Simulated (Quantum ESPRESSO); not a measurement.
PmSe: projected density-of-states run (part 1 of 2)

System: PmSe (4 atoms in the cell).
Method: Kohn-Sham DFT of a periodic cell, PBE, DFT+U, JTH 2.0 PBE, spin-polarised (Quantum ESPRESSO 7.5).

The structure was built on a prototype by a generator; it need not be a known phase. The run did not end well.

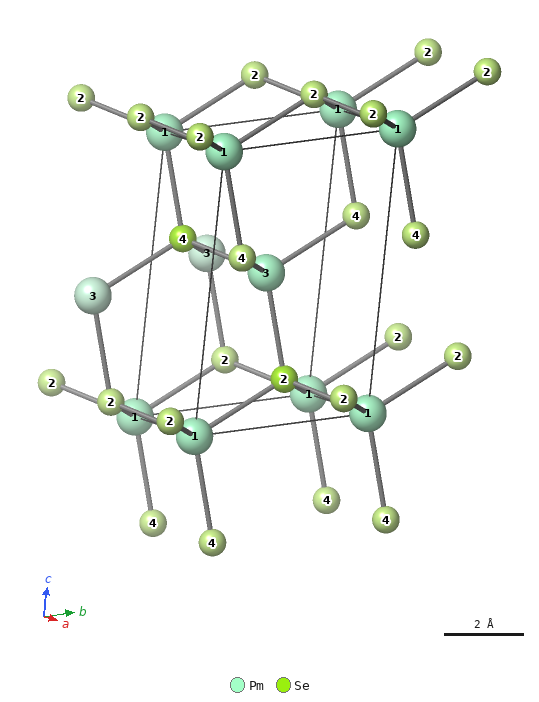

*The input geometry (ball-and-stick view of the reduced cell, seen slightly off an axis; neighbours outside the cell are drawn fainter; atoms are numbered from 1 in the order of the input).*

The input
```
&CONTROL
  calculation = 'scf'
  prefix = 'pwscf'
  outdir = './tmp'
  pseudo_dir = './pseudo'
  tprnfor = .true.
  disk_io = 'low'
/
&SYSTEM
  ibrav = 0
  nat = 4
  ntyp = 4
  ecutwfc = 50
  ecutrho = 300
  nbnd = 33
  occupations = 'smearing'
  smearing = 'gaussian'
  degauss = 0.00367493
  nspin = 2
  starting_magnetization(1) = 0.2667
  starting_magnetization(2) = 0
  starting_magnetization(3) = -0.2667
  starting_magnetization(4) = -0
  tot_magnetization = 0
  nosym = .true.
/
&ELECTRONS
  conv_thr = 1d-06
  electron_maxstep = 100
  mixing_beta = 0.3
  mixing_ndim = 12
  startingpot = 'file'
  mixing_fixed_ns = 8
/
ATOMIC_SPECIES
Pm1  144.9128 Pm.GGA_PBE-JTH.UPF
Se1   78.9710 Se.GGA_PBE-JTH.UPF
Pm2  144.9128 Pm.GGA_PBE-JTH.UPF
Se2   78.9710 Se.GGA_PBE-JTH.UPF
CELL_PARAMETERS angstrom
   0.0000000000    6.4463808200    6.4463808200
   3.2231904100    0.0000000000    3.2231904100
   3.2231904100    3.2231904100    0.0000000000
ATOMIC_POSITIONS crystal
Pm1    0.0000000000    0.0000000000    0.0000000000
Se1    0.1250000000    0.2500000000    0.2500000000
Pm2    0.5000000000    0.0000000000    0.0000000000
Se2    0.6250000000    0.2500000000    0.2500000000
K_POINTS automatic
2 2 2 0 0 0
HUBBARD {atomic}
U Pm1-4f 6.0
U Pm2-4f 6.0
```

File start.in
```
&CONTROL
  calculation = 'scf'
  prefix = 'pwscf'
  outdir = './tmp'
  pseudo_dir = './pseudo'
  disk_io = 'nowf'
/
&SYSTEM
  ibrav = 0
  nat = 4
  ntyp = 4
  ecutwfc = 50
  ecutrho = 300
  nbnd = 33
  occupations = 'smearing'
  smearing = 'gaussian'
  degauss = 0.00367493
  nspin = 2
  starting_magnetization(1) = 0.2667
  starting_magnetization(2) = 0
  starting_magnetization(3) = -0.2667
  starting_magnetization(4) = -0
  tot_magnetization = 0
  nosym = .true.
/
&ELECTRONS
  conv_thr = 1d-06
  electron_maxstep = 1
  mixing_beta = 0.3
  mixing_ndim = 12
  scf_must_converge = .false.
/
ATOMIC_SPECIES
Pm1  144.9128 Pm.GGA_PBE-JTH.UPF
Se1   78.9710 Se.GGA_PBE-JTH.UPF
Pm2  144.9128 Pm.GGA_PBE-JTH.UPF
Se2   78.9710 Se.GGA_PBE-JTH.UPF
CELL_PARAMETERS angstrom
   0.0000000000    6.4463808200    6.4463808200
   3.2231904100    0.0000000000    3.2231904100
   3.2231904100    3.2231904100    0.0000000000
ATOMIC_POSITIONS crystal
Pm1    0.0000000000    0.0000000000    0.0000000000
Se1    0.1250000000    0.2500000000    0.2500000000
Pm2    0.5000000000    0.0000000000    0.0000000000
Se2    0.6250000000    0.2500000000    0.2500000000
K_POINTS automatic
2 2 2 0 0 0
HUBBARD {atomic}
U Pm1-4f 6.0
U Pm2-4f 6.0
```

Launch command:
```bash
OMP_NUM_THREADS=1 pw.x -in start.in > start.out
cp occup.txt tmp/pwscf.save/occup.txt
OMP_NUM_THREADS=1 pw.x -in pw.in > pw.out
```

Log
```
This program is part of the open-source Quantum ESPRESSO suite
     for quantum simulation of materials; please cite
         "P. Giannozzi et al., J. Phys.:Condens. Matter 21 395502 (2009);
         "P. Giannozzi et al., J. Phys.:Condens. Matter 29 465901 (2017);
         "P. Giannozzi et al., J. Chem. Phys. 152 154105 (2020);
          URL
     in publications or presentations arising from this work. More details at

     file Pm.GGA_PBE-JTH.UPF: wavefunction(s)  5S 6S 5P 0P 5D 0D 4F 0F renormalized
     file Se.GGA_PBE-JTH.UPF: wavefunction(s)  0S 4P 0P renormalized
     file Pm.GGA_PBE-JTH.UPF: wavefunction(s)  5S 6S 5P 0P 5D 0D 4F 0F renormalized
     file Se.GGA_PBE-JTH.UPF: wavefunction(s)  0S 4P 0P renormalized

     G-vector sticks info
     --------------------
     sticks:   dense  smooth     PW     G-vecs:    dense   smooth      PW
     Sum        3069    2045    589                79277    43137    6699

     Using Slab Decomposition

     bravais-lattice index     =            0
     lattice parameter (alat)  =      17.2278  a.u.
     unit-cell volume          =     903.8877 (a.u.)^3
     number of atoms/cell      =            4
     number of atomic types    =            4
     number of electrons       =        42.00 (up:  21.00, down:  21.00)
     number of Kohn-Sham states=           33
     kinetic-energy cutoff     =      50.0000  Ry
     charge density cutoff     =     300.0000  Ry
     scf convergence threshold =      1.0E-06
     mixing beta               =       0.3000
     number of iterations used =           12  plain     mixing
     Exchange-correlation= SLA PW PBX PBC
                           (   1   4   3   4   0   0   0)
     Hubbard projectors: atomic
     Hubbard parameters of DFT+U (Dudarev formulation) in eV:
     U(Pm1-4f) =  6.0000
     U(Pm2-4f) =  6.0000

     Internal variables: lda_plus_u =T, lda_plus_u_kind = 0

     Internal variables: orbital_resolved =F, hub_pot_fix =F, apply_U = F

     celldm(1)=  17.227800  celldm(2)=   0.000000  celldm(3)=   0.000000
     celldm(4)=   0.000000  celldm(5)=   0.000000  celldm(6)=   0.000000

     crystal axes: (cart. coord. in units of alat)
               a(1) = (   0.000000   0.707107   0.707107 )
               a(2) = (   0.353553   0.000000   0.353553 )
               a(3) = (   0.353553   0.353553   0.000000 )

     reciprocal axes: (cart. coord. in units 2 pi/alat)
               b(1) = ( -0.707107  0.707107  0.707107 )
               b(2) = (  1.414214 -1.414214  1.414214 )
               b(3) = (  1.414214  1.414214 -1.414214 )

     PseudoPot. # 1 for Pm read from file:
     Pm.GGA_PBE-JTH.UPF
     Pseudo is Projector augmented-wave + core cor, Zval = 15.0
     Generated using ATOMPAW code
     Shape of augmentation charge: SINC**2
     Using radial grid of 1106 points,  8 beta functions with:
                l(1) =   0
                l(2) =   0
                l(3) =   1
                l(4) =   1
                l(5) =   2
                l(6) =   2
                l(7) =   3
                l(8) =   3
     Q(r) pseudized with 0 coefficients

     PseudoPot. # 2 for Se read from file:
     Se.GGA_PBE-JTH.UPF
     Pseudo is Projector augmented-wave + core cor, Zval =  6.0
     Generated using ATOMPAW code
     Shape of augmentation charge: BESSEL
     Using radial grid of 1059 points,  4 beta functions with:
                l(1) =   0
                l(2) =   0
                l(3) =   1
                l(4) =   1
     Q(r) pseudized with 0 coefficients

     PseudoPot. # 3 for Pm read from file:
     Pm.GGA_PBE-JTH.UPF
     Pseudo is Projector augmented-wave + core cor, Zval = 15.0
     Generated using ATOMPAW code
     Shape of augmentation charge: SINC**2
     Using radial grid of 1106 points,  8 beta functions with:
                l(1) =   0
                l(2) =   0
                l(3) =   1
                l(4) =   1
                l(5) =   2
                l(6) =   2
                l(7) =   3
                l(8) =   3
     Q(r) pseudized with 0 coefficients

     PseudoPot. # 4 for Se read from file:
     Se.GGA_PBE-JTH.UPF
     Pseudo is Projector augmented-wave + core cor, Zval =  6.0
     Generated using ATOMPAW code
     Shape of augmentation charge: BESSEL
     Using radial grid of 1059 points,  4 beta functions with:
                l(1) =   0
                l(2) =   0
                l(3) =   1
                l(4) =   1
     Q(r) pseudized with 0 coefficients

     atomic species   valence    mass     pseudopotential
     Pm1              15.00   144.91280     Pm( 1.00)
     Se1               6.00    78.97100     Se( 1.00)
     Pm2              15.00   144.91280     Pm( 1.00)
     Se2               6.00    78.97100     Se( 1.00)

     Starting magnetic structure
     atomic species   magnetization
     Pm1             0.267
     Se1             0.000
     Pm2            -0.267
     Se2            -0.000

     No symmetry found

   Cartesian axes

     site n.     atom                  positions (alat units)
         1        Pm1    tau(   1) = (   0.0000000   0.0000000   0.0000000  )
         2        Se1    tau(   2) = (   0.1767767   0.1767767   0.1767767  )
         3        Pm2    tau(   3) = (   0.0000000   0.3535534   0.3535534  )
         4        Se2    tau(   4) = (   0.1767767   0.5303301   0.5303301  )

     number of k points=     8  Gaussian smearing, width (Ry)=  0.0037
                       cart. coord. in units 2pi/alat
        k(    1) = (   0.0000000   0.0000000   0.0000000), wk =   0.1250000
        k(    2) = (  -0.7071068  -0.7071068   0.7071068), wk =   0.1250000
        k(    3) = (  -0.7071068   0.7071068  -0.7071068), wk =   0.1250000
        k(    4) = (  -1.4142136   0.0000000   0.0000000), wk =   0.1250000
        k(    5) = (   0.3535534  -0.3535534  -0.3535534), wk =   0.1250000
        k(    6) = (  -0.3535534  -1.0606602   0.3535534), wk =   0.1250000
        k(    7) = (  -0.3535534   0.3535534  -1.0606602), wk =   0.1250000
        k(    8) = (  -1.0606602  -0.3535534  -0.3535534), wk =   0.1250000

     Dense  grid:    79277 G-vectors     FFT dimensions: (  96,  48,  48)

     Smooth grid:    43137 G-vectors     FFT dimensions: (  80,  40,  40)

     Check: negative core charge=   -0.000002
     Generating pointlists ...
     new r_m :   0.1263 (alat units)  2.1759 (a.u.) for type    1
     new r_m :   0.1263 (alat units)  2.1759 (a.u.) for type    2
     new r_m :   0.1263 (alat units)  2.1759 (a.u.) for type    3
     new r_m :   0.1263 (alat units)  2.1759 (a.u.) for type    4

     The initial density is read from file :
     ./tmp/pwscf.save/charge-density

     negative rho (up, down):  9.787E-04 1.006E-03
     Number of Hubbard iterations with fixed ns =  8

     STARTING HUBBARD OCCUPATIONS:

     =================== HUBBARD OCCUPATIONS ===================
     ------------------------ ATOM    1 ------------------------
     Tr[ns(  1)] (up, down, total) =   4.00000  0.00000  4.00000
     Atomic magnetic moment for atom   1 =   4.00000
     SPIN  1
     eigenvalues:
      -0.000  0.000  0.000  1.000  1.000  1.000  1.000
     eigenvectors (columns):
       0.341  0.063 -0.070  0.337  0.391 -0.777  0.075
      -0.332 -0.407  0.194 -0.371 -0.281 -0.539 -0.423
      -0.201  0.502  0.344  0.483 -0.071  0.037 -0.592
      -0.655  0.046  0.259  0.266 -0.081 -0.172  0.628
      -0.233 -0.188 -0.778  0.437 -0.305 -0.025 -0.141
       0.498 -0.097  0.274  0.246 -0.751 -0.066  0.194
      -0.029  0.729 -0.303 -0.440 -0.315 -0.265  0.114
     occupation matrix ns (before diag.):
       0.875  0.152  0.061  0.239  0.037 -0.145 -0.057
       0.152  0.687  0.071 -0.249 -0.003  0.073  0.346
       0.061  0.071  0.590 -0.244  0.315  0.055 -0.268
       0.239 -0.249 -0.244  0.502  0.057  0.260  0.026
       0.037 -0.003  0.315  0.057  0.305  0.311 -0.105
      -0.145  0.073  0.055  0.260  0.311  0.667  0.168
      -0.057  0.346 -0.268  0.026 -0.105  0.168  0.376
     SPIN  2
     eigenvalues:
       0.000  0.000  0.000  0.000  0.000  0.000  0.000
     eigenvectors (columns):
       1.000  0.000  0.000  0.000  0.000  0.000  0.000
       0.000  1.000  0.000  0.000  0.000  0.000  0.000
       0.000  0.000  1.000  0.000  0.000  0.000  0.000
       0.000  0.000  0.000  1.000  0.000  0.000  0.000
       0.000  0.000  0.000  0.000  1.000  0.000  0.000
       0.000  0.000  0.000  0.000  0.000  1.000  0.000
       0.000  0.000  0.000  0.000  0.000  0.000  1.000
     occupation matrix ns (before diag.):
       0.000  0.000  0.000  0.000  0.000  0.000  0.000
       0.000  0.000  0.000  0.000  0.000  0.000  0.000
       0.000  0.000  0.000  0.000  0.000  0.000  0.000
       0.000  0.000  0.000  0.000  0.000  0.000  0.000
       0.000  0.000  0.000  0.000  0.000  0.000  0.000
       0.000  0.000  0.000  0.000  0.000  0.000  0.000
       0.000  0.000  0.000  0.000  0.000  0.000  0.000
     ------------------------ ATOM    3 ------------------------
     Tr[ns(  3)] (up, down, total) =   2.00010  2.00000  4.00010
     Atomic magnetic moment for atom   3 =   0.00010
     SPIN  1
     eigenvalues:
      -0.000 -0.000  0.000  0.000  0.000  1.000  1.000
     eigenvectors (columns):
       0.271  0.245  0.320 -0.580  0.174 -0.630  0.020
       0.714  0.058 -0.010  0.039  0.344  0.397  0.457
       0.151 -0.562  0.355 -0.479 -0.416  0.350 -0.107
      -0.239 -0.521  0.415  0.195  0.673 -0.087  0.002
      -0.482  0.326  0.425 -0.100 -0.126  0.212  0.640
       0.097 -0.460 -0.195  0.214 -0.331 -0.507  0.573
      -0.308 -0.178 -0.617 -0.582  0.317  0.115  0.202
     occupation matrix ns (before diag.):
       0.398 -0.241 -0.223  0.055 -0.121  0.331 -0.069
      -0.241  0.367  0.090 -0.034  0.377  0.061  0.138
      -0.223  0.090  0.134 -0.031  0.005 -0.238  0.019
       0.055 -0.034 -0.031  0.008 -0.017  0.045 -0.010
      -0.121  0.377  0.005 -0.017  0.455  0.260  0.153
       0.331  0.061 -0.238  0.045  0.260  0.585  0.057
      -0.069  0.138  0.019 -0.010  0.153  0.057  0.054
     SPIN  2
     eigenvalues:
      -0.000 -0.000  0.000  0.000  0.000  1.000  1.000
     eigenvectors (columns):
       0.377  0.123  0.450  0.187  0.443 -0.627  0.126
      -0.059  0.585  0.305  0.078 -0.721 -0.178  0.056
       0.565  0.206 -0.689 -0.243 -0.129 -0.291 -0.061
       0.131  0.295  0.011 -0.224  0.182  0.371  0.822
       0.426 -0.584  0.375 -0.414 -0.394  0.028  0.099
       0.457 -0.129 -0.063  0.790 -0.162  0.340  0.072
      -0.359 -0.394 -0.293  0.234 -0.227 -0.486  0.536
     occupation matrix ns (before diag.):
       0.409  0.118  0.175 -0.129 -0.005 -0.204  0.372
       0.118  0.035  0.048 -0.020  0.001 -0.056  0.117
       0.175  0.048  0.088 -0.158 -0.014 -0.103  0.109
      -0.129 -0.020 -0.158  0.813  0.091  0.185  0.260
      -0.005  0.001 -0.014  0.091  0.011  0.016  0.040
      -0.204 -0.056 -0.103  0.185  0.016  0.121 -0.127
       0.372  0.117  0.109  0.260  0.040 -0.127  0.524

     Number of occupied Hubbard levels =    8.0001

     Atomic wfc used for Hubbard projectors are NOT orthogonalized

     Starting wfcs are   80 randomized atomic wfcs

     Self-consistent Calculation

     iteration #  1     ecut=    50.00 Ry     beta= 0.30
     Davidson diagonalization with overlap
     c_bands:  1 eigenvalues not converged
     c_bands:  1 eigenvalues not converged
     c_bands:  2 eigenvalues not converged
     c_bands:  1 eigenvalues not converged
     c_bands:  1 eigenvalues not converged
     c_bands:  1 eigenvalues not converged
     c_bands:  3 eigenvalues not converged
     c_bands:  2 eigenvalues not converged
     c_bands:  2 eigenvalues not converged
     c_bands:  4 eigenvalues not converged
     c_bands:  2 eigenvalues not converged
     c_bands:  2 eigenvalues not converged
     c_bands:  2 eigenvalues not converged
     c_bands:  2 eigenvalues not converged
     c_bands:  4 eigenvalues not converged
     ethr =  1.00E-05,  avg # of iterations = 20.4
```

Cost: the Quantum ESPRESSO run behind this (4 atoms in its input) lasted 18 min of wall time on one thread of Intel Xeon Platinum 8488C (Sapphire Rapids). The host was shared with other jobs.
